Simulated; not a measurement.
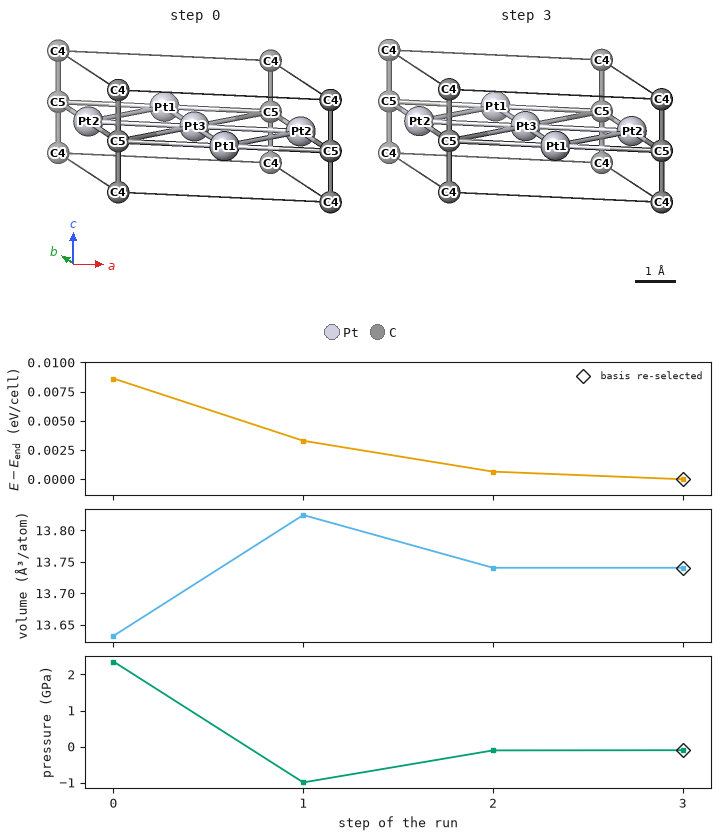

First and last geometry of a relaxation of solid Pt$_{3}$C$_{2}$ (a generated structure, set up in P6/mmm) (coarse preliminary run), with the history of the run. The picture is a ball-and-stick view of the cell of the calculation, seen slightly off an axis.

The calculation used DFT PBE, scalar-relativistic, plane waves, PAW.

Input
```yaml
crystal:
  lattice:
    - [5.4916286551, 0.0, 0.0]
    - [-2.7458143276, 4.7558899235, 0.0]
    - [0.0, 0.0, 2.6098121164]
  atoms:
    - { symbol: Pt, position: [0.5, 0.0, 0.5] }
    - { symbol: Pt, position: [0.0, 0.5, 0.5] }
    - { symbol: Pt, position: [0.5, 0.5, 0.5] }
    - { symbol: C, position: [0.0, 0.0, 0.0] }
    - { symbol: C, position: [0.0, 0.0, 0.5] }
basis:
  ecutwfc: 420
kpoints:
  mp_grid: { grid: [6, 6, 6] }
hamiltonian:
  xc: pbe
scf:
  occupations: { method: gaussian, width: 0.1 }
  lower_state_search: "off"
output:
  forces: true
  stress: true
  eigenvalues: true
relax:
  adjacent_minimum: "off"
  f_tol: 0.04
  max_steps: 70
  cell: { stress_tol: 0.4 }
```

Launched with:
```bash
dft run input.yaml --threads 1 --pin off --max-ram 2560MiB --backend cpu --events-out ev --progress --plain --runs-dir out
```

Q: What do the curves and the structures tell?

A: It converged. No atom moves by more than 0.005 Å relative to the cell. Cell: a = b 5.492 → 5.495 Å (+0.1 %), c 2.610 → 2.627 Å (+0.7 %). Volume +0.8 %. Among the contacts that change: Pt1–Pt1 2.610 → 2.627 Å, C4–C5 1.305 → 1.313 Å. The space group stays P6/mmm (No. 191). Over 2 accepted moves (3 points after the start) the energy falls by 8.6 meV per cell of the calculation. All forces vanish by symmetry, so only the cell relaxes. Pressure: 2.36 GPa at the start and −0.10 GPa at the end. At 1 point the geometry stayed and the basis and grid were re-selected for the new cell (energy shift of 0.7 meV per cell of the calculation at most each time). Cost: 12 s on 1 thread of Arm Neoverse V2 (shared host), peak memory 0.36 GiB.

Limits of the set-up: the k-point mesh is coarse for a cell with partly filled bands.
